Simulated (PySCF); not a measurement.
**C9H11P (SMILES C/C=P/c1ccc(C)cc1): density, localisation and related maps**

```xyz
21

C     4.3979    0.1319    0.0900
C     2.9091    0.0922    0.0871
P     1.9699    1.2996   -0.5969
C     0.2903    0.6610   -0.2552
C    -0.0810    0.1646    0.9907
C    -1.3666   -0.2893    1.2064
C    -2.3184   -0.2535    0.1924
C    -3.7146   -0.7329    0.4482
C    -1.9501    0.2608   -1.0439
C    -0.6662    0.7223   -1.2637
H     4.8058   -0.7269   -0.4464
H     4.7671    1.0430   -0.3758
H     4.7756    0.0828    1.1130
H     2.4596   -0.7816    0.5441
H     0.6402    0.1442    1.7960
H    -1.6419   -0.6754    2.1782
H    -4.2477   -0.0158    1.0733
H    -4.2642   -0.8498   -0.4825
H    -3.7030   -1.6866    0.9725
H    -2.6768    0.3013   -1.8434
H    -0.3938    1.1252   -2.2296
```

Geometry: GFN2-xTB.

All numbers below come from PBE0/pcSseg-1, SCF density, gas phase, non-relativistic (PySCF 2.14.0).

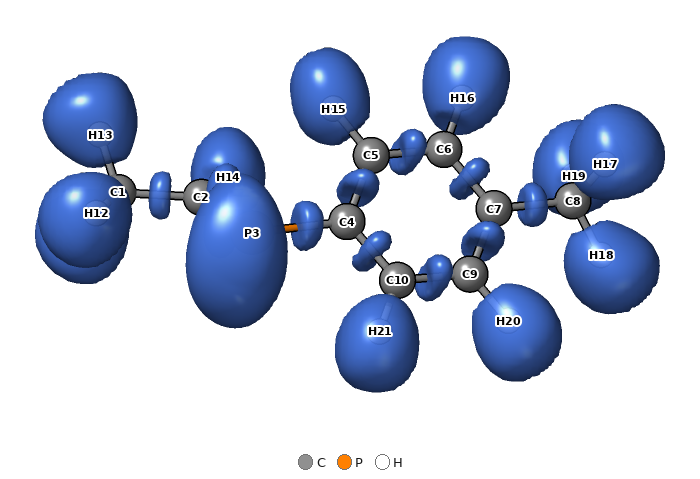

Figure 1. Isosurface of the ELF at 0.85 (blue), seen at a tilt. Core shells and regions of very low density are left out.

### What do the ELF domains correspond to?

The ELF exceeds this value in eight regions between bonded C–C atoms (shared pairs), two regions between bonded C–P atoms (shared pairs), eleven regions around hydrogen nuclei and one lobe on P, pointing away from the bonds (lone pairs). Along the contacts the grid gives the following. C–C (1.38 Å): the ELF peaks at about 0.95 between the atoms: a covalent bond. C–P (1.68 Å): the ELF peaks at about 0.90 between the atoms; a covalent bond.

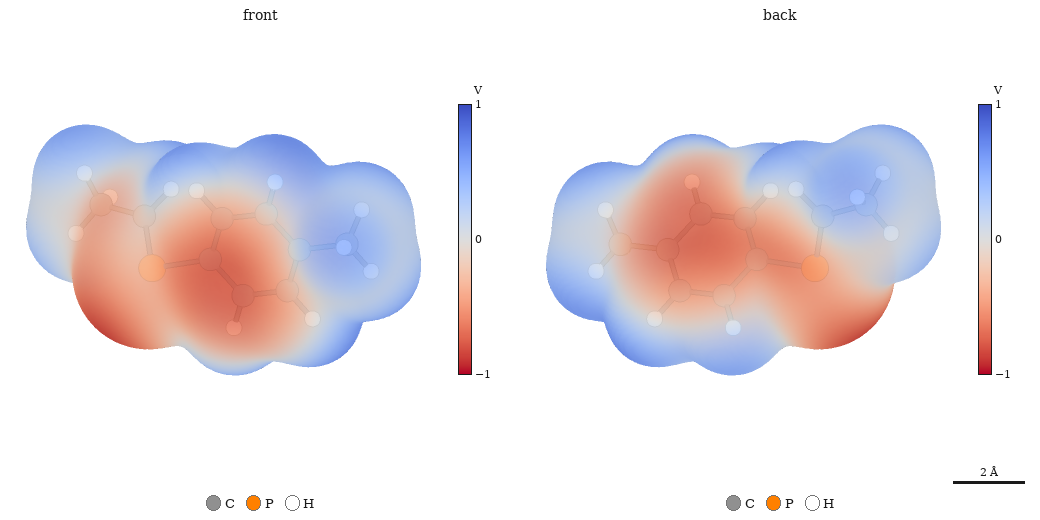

Figure 2. The electrostatic potential painted on the density surface at 0.001 e/bohr³, seen from the front and from behind; the colour scale runs from red (negative) to blue (positive).

### Where is the surface potential most negative and most positive?

The most negative region (about −0.8 V, or −18 kcal/mol for a unit charge) lies over P3, the most positive (about +0.6 V, or +14 kcal/mol for a unit charge) over H16 and H20.

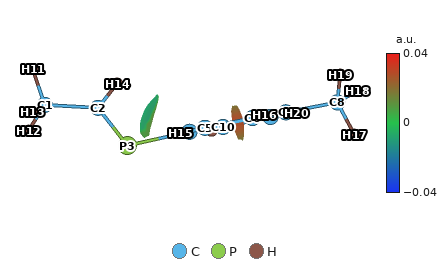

Figure 3. Non-covalent interaction (NCI) plot: the surface where the reduced density gradient is 0.5, for densities under 0.05 a.u., coloured by sign(λ₂)ρ; seen from one side.

### What holds or crowds the atoms apart from the covalent bonds?

- Near H14, H15 and C5: mostly steric crowding (olive to red)
- Inside the ring or cage of C4, C5, C6, C7, C9 and C10: steric crowding (red)

Timing: the PBE0/pcSseg-1 NMR shielding run behind this (21 atoms in its input) took 48 s on one thread of Intel Xeon 6975P-C, with a peak memory of 1 GiB. The host was shared with other jobs, which can slow a run.
